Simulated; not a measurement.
# C₄H₂Te (Te(CCH)2): what the fields show

```xyz
7

Te    0.0983    0.0200   -1.7719
C     1.5549   -0.0295   -0.3321
C     2.4944   -0.0599    0.4582
H     3.3096   -0.0862    1.1688
C    -1.5086    0.0390   -0.5012
C    -2.5298    0.0526    0.1808
H    -3.4187    0.0641    0.7974
```

Geometry: PBE-D4/def2-SVP; core potentials replace the inner electrons of Te.

Theory: RKS PBE0-D4/def2-TZVP.

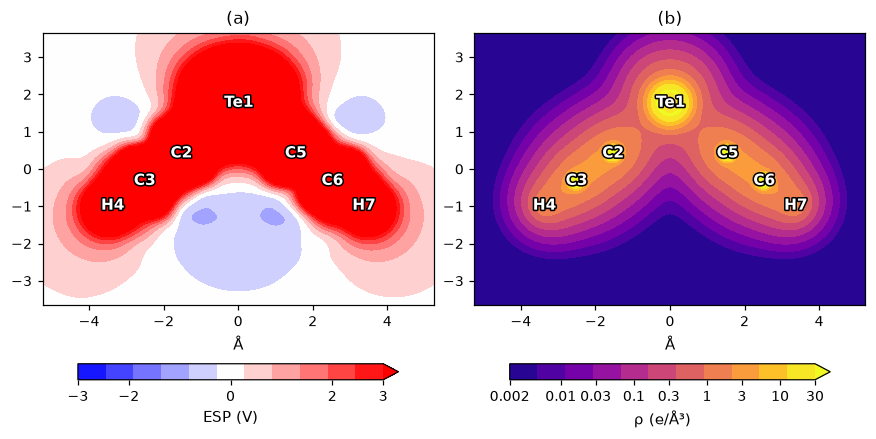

Figure 1. (a) molecular electrostatic potential; (b) electron density on the molecular plane.

### What does the map show?

- The section cuts through Te, C and H sites.
- C–C (1.23 Å): ρ at the midpoint is about 2.7 e/Å³.
- C–Te (2.05 Å): the density is about 0.87 e/Å³ at the midpoint.
- C–H (1.08 Å): ρ is about 2 e/Å³ halfway.
- In this plane, outside the dense part of the molecule, the potential is most negative (−0.9 V) near C2 and C5.

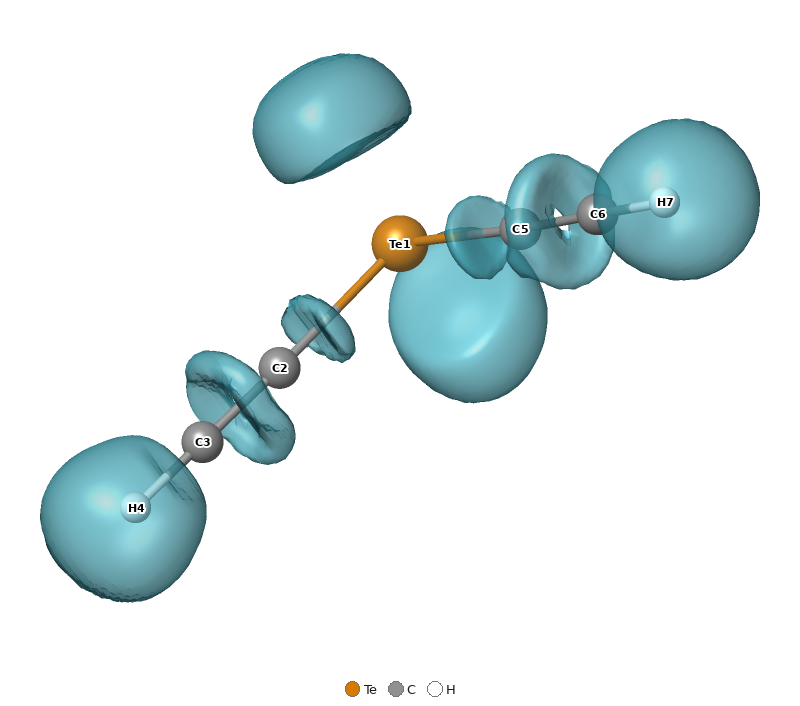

Figure 2. Isosurface of the ELF at 0.85 (cyan), seen at an oblique angle. Core shells and regions of very low density are left out.

### Describe the localisation domains.

The ELF exceeds this value in two regions between bonded C–C atoms (shared pairs), two regions between bonded C–Te atoms (shared pairs), two regions around hydrogen nuclei and two lobes on Te, pointing away from the bonds (lone pairs). Profiles from the grid: C–C (1.23 Å): the ELF peaks at about 0.85 between the atoms (a short, multiple covalent bond). C–Te (2.05 Å): the ELF peaks at about 0.90 between the atoms, as expected for localised, covalent bonding.

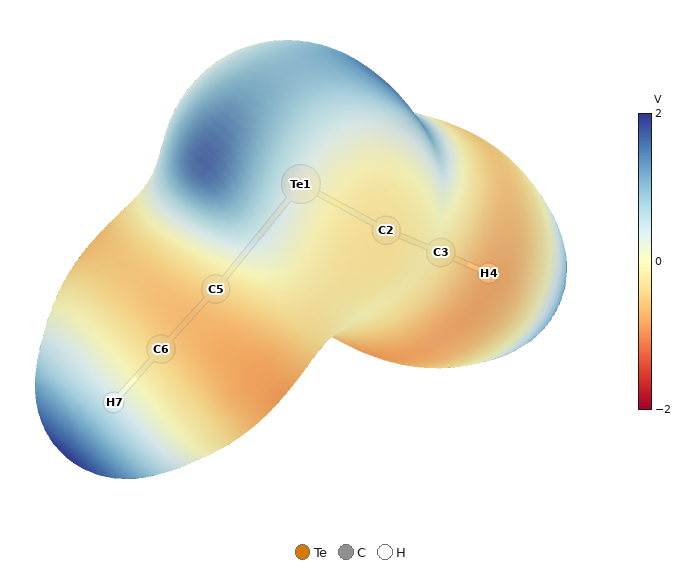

Figure 3. The electrostatic potential painted on the density surface at 0.002 e/bohr³, seen at a tilt; red is negative and blue positive.

### Which sites attract a positive test charge, and which a negative one?

A positive charge is drawn to the negative regions and a negative charge to the positive ones. The most negative region (about −0.9 V) lies over C2, C3, C5 and C6, the most positive (about +1.9 V) over H4 and H7.

The PBE0-D4/def2-TZVP single point behind this (7 atoms in its input) needed 3.3 s of wall time on 2 threads of Arm Neoverse V2. Launch command: `dft run in.yaml --threads 2 --pin off --events-out ev --progress --plain --max-ram 4352MiB`. The host was shared, so the time is rough. The program was a development build.
